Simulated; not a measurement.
**CH$_{3}$F$_{2}$Ga (SMILES F[CH2][GaH][F]): density, localisation and related maps**

```yaml
atoms:
  - { symbol: C, position_ang: [1.1319, 0.1538, 0.0519] }
  - { symbol: F, position_ang: [-1.9226, -0.1728, 0.6128] }
  - { symbol: F, position_ang: [2.0354, 0.4195, -0.9744] }
  - { symbol: Ga, position_ang: [-0.7145, 0.1602, -0.6638] }
  - { symbol: H, position_ang: [1.2587, 0.9153, 0.8336] }
  - { symbol: H, position_ang: [-1.3061, 0.3916, -2.0788] }
  - { symbol: H, position_ang: [1.3842, -0.8193, 0.4950] }
```

Geometry: PBE0-D3(BJ)/pcseg-1.

The calculation used an electronic-structure code, isolated molecule in a Gaussian basis; Kohn-Sham density functional theory, functional PBE0.

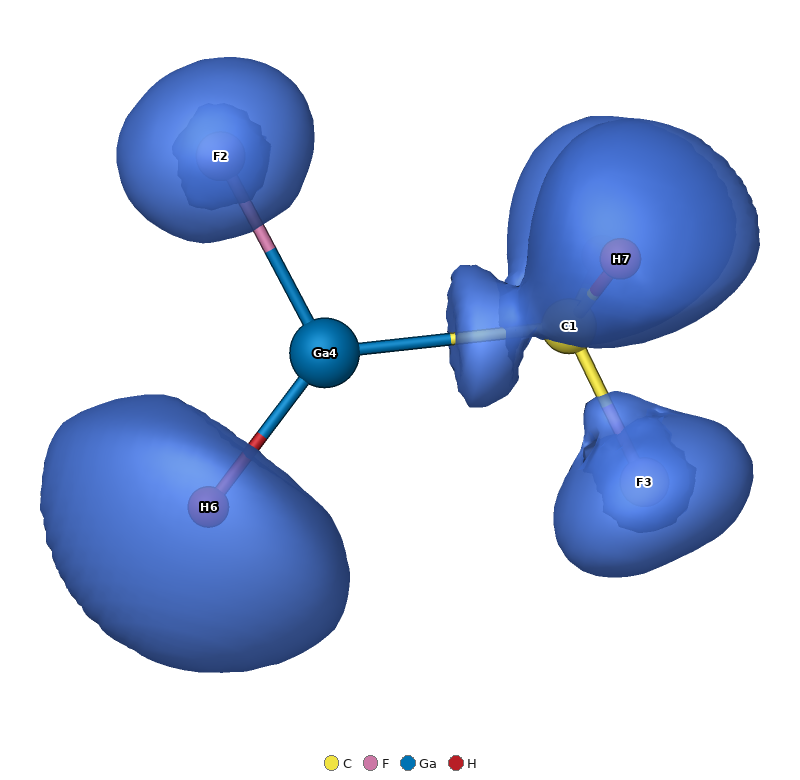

Figure 1. Isosurface of the ELF at 0.75 (blue), seen across its widest extent. Core shells and regions of very low density are left out.

**Where are the electrons localised?**

At this value the surface marks out one region around a hydrogen nucleus, one region on F in which the atom's valence shell and bonds are merged, one region wrapped around F (its valence shell) and one joined region spread over several atoms (C, H), in which their bonds and any lone pairs are merged.


C–F (1.39 Å): the ELF peaks at about 0.80 between the atoms; a shared but strongly polarised pair. Ga–F (1.79 Å): the ELF peaks at about 0.80 in the valence shell of F, 0.5 Å from its nucleus, and is about 0.20 at the midpoint.

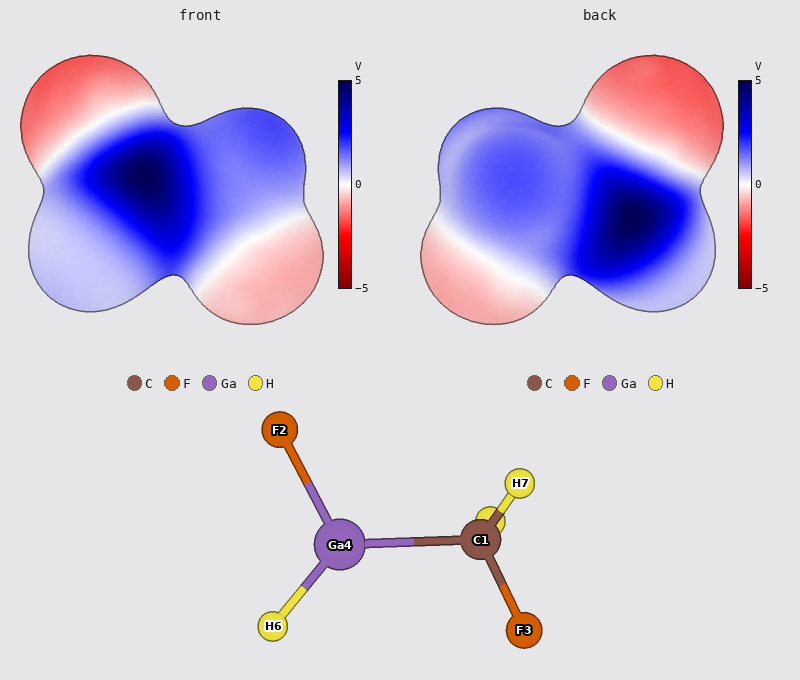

Figure 2. The electrostatic potential painted on the density surface at 0.004 e/bohr³, seen from the front and from behind; red is negative and blue positive. The bare structure is drawn below in the same view.

**Which sites attract a positive test charge, and which a negative one?**

A positive charge is drawn to the negative regions and a negative charge to the positive ones. The most negative region (about −1.6 V) lies over F2, the most positive (about +4.8 V) over Ga4.

**How polar is the molecule by this calculation?**

Its dipole moment is 1.02 D.

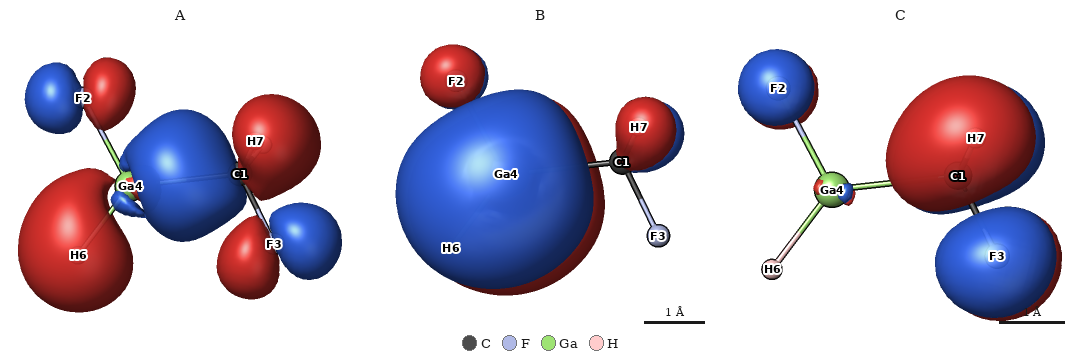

Figure 3. Three frontier orbitals at ±0.08 Å⁻³ᐟ² (blue and red are the two phases), in no order.

**Which picture is the HOMO−1, the HOMO and the LUMO?**

C is the HOMO−1 (−10.24 eV). By Hirshfeld shares it lies mainly on F3 (about 50 %), C1 (about 20 %), H7 (about 10 %) and H5 (about 10 %). A is the HOMO (−8.39 eV). By Hirshfeld shares it lies mainly on C1 (about 30 %), Ga4 (about 20 %), F3 (about 20 %), H6 (about 10 %) and F2 (about 10 %). B is the LUMO (−1.51 eV). By Hirshfeld shares it lies mainly on Ga4 (about 80 %), H6 (about 5 %) and C1 (about 5 %).

**What is the HOMO–LUMO gap?**

6.88 eV between the orbital energies.

The run behind this (7 atoms in its input) took 5.4 s of wall time on 2 threads of Arm Neoverse V1. Command: `dft run input.yaml --threads 2 --pin off --max-ram 4350MiB --events-out events.jsonl --progress --plain --runs-dir runs`. The host was shared with other jobs. The program was a development build.
